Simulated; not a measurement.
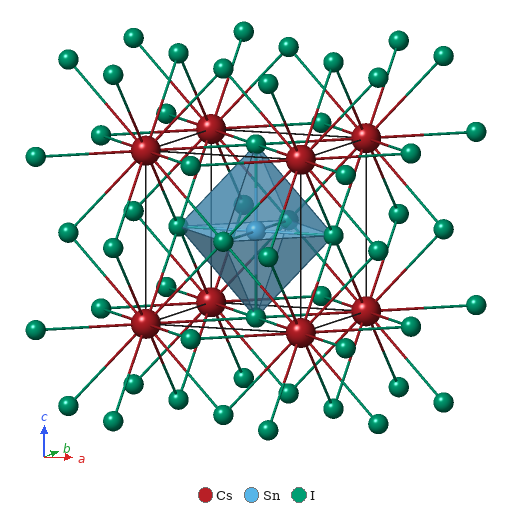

System: CsSnI₃, space group P4/mmm (No. 123) (cell built by us, not taken from a database). The picture shows the cell.

The given structure:
```xyz
5
Lattice="6.2415 0.0000 0.0000 0.0000 6.2415 0.0000 0.0000 0.0000 6.4912" Properties=species:S:1:pos:R:3 pbc="T T T"
Cs    0.0000    0.0000    0.0000
Sn    3.1207    3.1207    3.2456
I     3.1207    3.1207    0.0000
I     3.1207    0.0000    3.2456
I     0.0000    3.1207    3.2456
```

How it was computed, with an electronic-structure code: Born effective charges by linear response at the zone centre, in units of the proton charge, Cartesian axes of the given cell; DFT, r2SCAN, plane waves, PAW. Level: r2SCAN, no spin polarisation.

```tsv
setting	value
periodic directions	3
potentials	PAW
wave cutoff	500 eV
k mesh	4×4×4
```

Predict the mean Born effective charge of each atom. The cases: Cs; Sn; I 1; I 2; I 3.

The largest in size is that of Sn, 5.79 e, and the charges add up to 0.00 e. I 2 and I 3 are equally anisotropic; for I 2: its diagonal components run from −6.04 to −0.63 e. The Born charge xx, in e, is 1.342 for Cs, 6.104 for Sn, −0.767 for I 1, −0.637 for I 2 and −6.042 for I 3. The Born charge zz, in e, is 1.324 for Cs, 5.168 for Sn, −5.239 for I 1, −0.626 for I 2 and −0.626 for I 3.

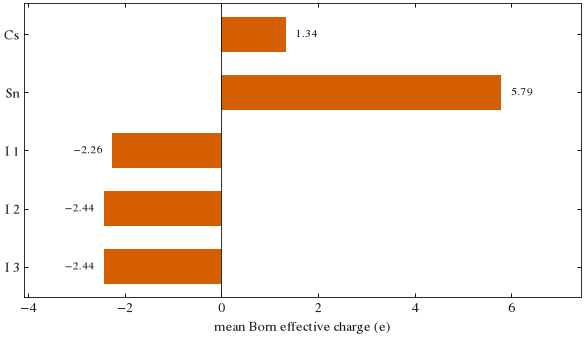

Note: empty bands loosely converged; reference bands not vouched for.

Cost: the run behind this (5 atoms in its input) took 2 min of wall time on one NVIDIA H100 GPU, with 2 threads of AMD EPYC 7R13 (Zen 3). The host was shared with other jobs. The program was a development build.
